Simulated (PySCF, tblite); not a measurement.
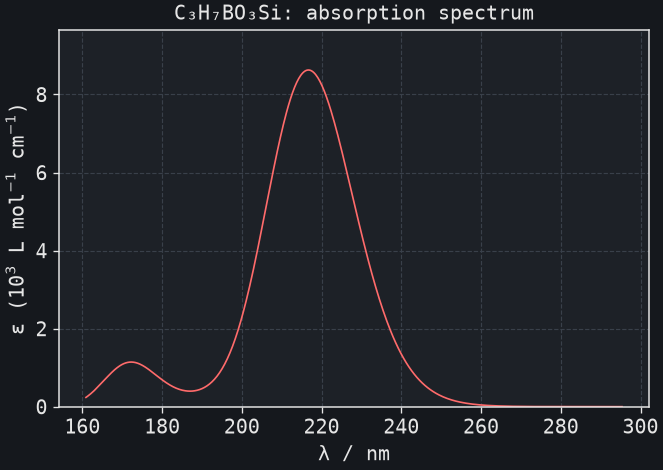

Computed absorption of C₃H₇BO₃Si, SMILES OB(O)C1=CO[SiH2]C1. Vertical TDDFT excitations, B3LYP/def2-SVPD, PySCF 2.14.0, at a GFN2-xTB geometry (a minimum by its frequencies), gas phase. Only the first 8 singlet excitations are included; each is broadened by a Gaussian of 1/e half-width 0.40 eV.

**Where is the maximum of the broadened curve, and how high is it?**

At about 5.7 eV (217 nm), with ε near 8600 L mol⁻¹ cm⁻¹.

**Which of the computed transitions is the brightest, and what character does the calculation give it?**

S3 at 5.72 eV (217 nm), f = 0.210, mainly HOMO → LUMO (95 %).

**List the transitions behind the spectrum.**

| state | E (eV) | λ (nm) | f | main character |
| --- | --- | --- | --- | --- |
| S1 | 5.40 | 230 | 0.004 | HOMO → LUMO+1 (86 %) |
| S2 | 5.52 | 225 | 0.000 | HOMO → LUMO+2 (87 %) |
| S3 | 5.72 | 217 | 0.210 | HOMO → LUMO (95 %) |
| S4 | 6.16 | 201 | 0.001 | HOMO → LUMO+3 (97 %) |
| S5 | 6.39 | 194 | 0.005 | HOMO → LUMO+4 (97 %) |
| S6 | 6.72 | 185 | 0.001 | HOMO−1 → LUMO (99 %) |
| S7 | 6.79 | 183 | 0.000 | HOMO → LUMO+5 (97 %) |
| S8 | 7.21 | 172 | 0.028 | HOMO → LUMO+6 (97 %) |

Note: states above the negative HOMO energy depend on the basis; the tight-binding geometry is rougher than a DFT one and adds to the error; one conformer of a flexible molecule; core orbitals are frozen in the response.

Wall time with 15 atoms in the input: TDDFT B3LYP/def2-SVPD in PySCF, 51 s, on one thread of Arm Neoverse V1. The hosts were shared with other jobs, which can slow a run.
